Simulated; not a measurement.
# Neighbours in ScI₃, shell by shell

ScI₃ (space group Pm3̄m, No. 221), with a = 5.676 Å. Cell and atoms were relaxed with PBEsol.

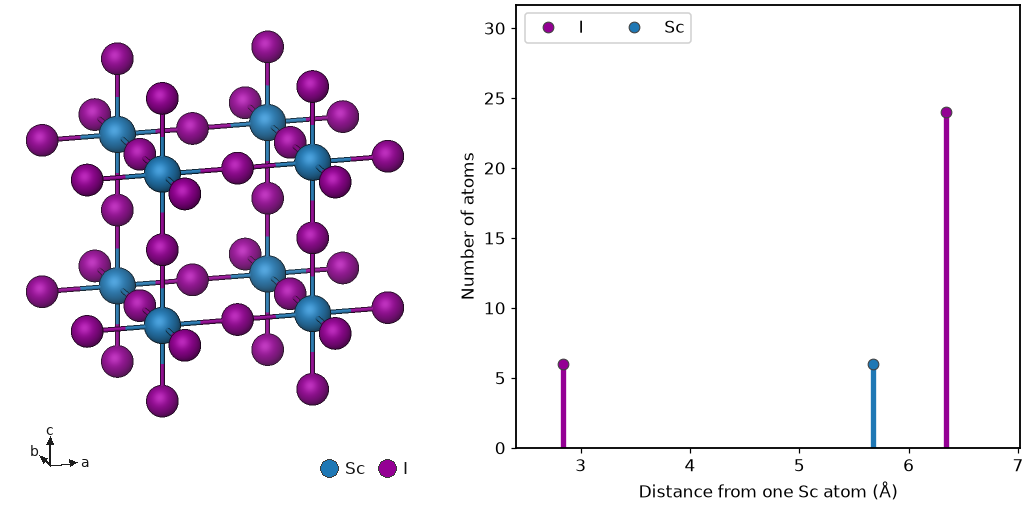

Counting outward from one Sc, the atoms come in shells: 6 I at 2.84 Å, 6 Sc at 5.68 Å and 24 I at 6.35 Å. A pair distribution function has its peaks at these distances, each broadened by the atoms' motion. The nearest other Sc atoms lie 5.68 Å away, 2.00 times as far as the first shell.

| distance (Å) | element | atoms |
| --- | --- | --- |
| 2.838 | I | 6 |
| 5.676 | Sc | 6 |
| 6.346 | I | 24 |

This arrangement was built for the calculation; it isn't taken from a measured crystal.

The run (cell relaxation, PBEsol, ScI3, 4 atoms, k-mesh 6×6×6, cutoff 420 eV) took 4.3 s on 4 threads of Intel Xeon 6975P-C (Granite Rapids), shared host.
